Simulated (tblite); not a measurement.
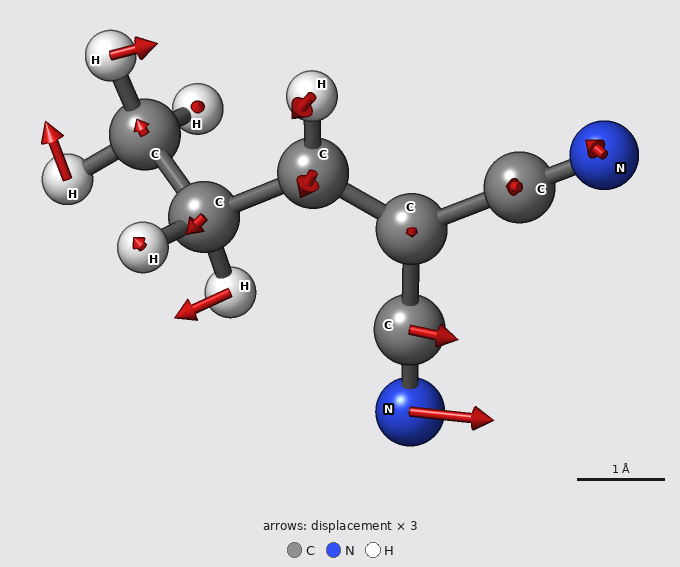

A relaxation of C$_{6}$H$_{6}$N$_{2}$. The starting structure is drawn; red arrows show the displacements, 3 times their true length. The two geometries are superimposed by the best rigid fit.

The picture is a ball-and-stick view, seen at a tilt.

All numbers below come from tblite, GFN2-xTB geometry optimisation, gas phase. 

Atoms of which element are displaced furthest, and by how much?

Answer. Nitrogen: up to 0.34 Å, against 0.25 Å for hydrogen.

What happened in the run?

Answer. An N atom moves most after the best rigid fit: 0.34 Å. By element the largest moves are N 0.34 Å, H 0.25 Å, C 0.20 Å. Some distances before and after: C–C 1.477 → 1.531 Å, C–C 1.467 → 1.418 Å, C–H 1.136 → 1.088 Å, C–N 1.174 → 1.145 Å. Bond angles that change, for instance: C–C–C 117.9° → 124.7°, C–C–C 121.2° → 115.1°, C–C–H 105.7° → 110.6°. After 56 geometry steps the energy has fallen by 0.359 eV. Cost: 0.46 s on 1 thread of Arm Neoverse N1, on a shared host.
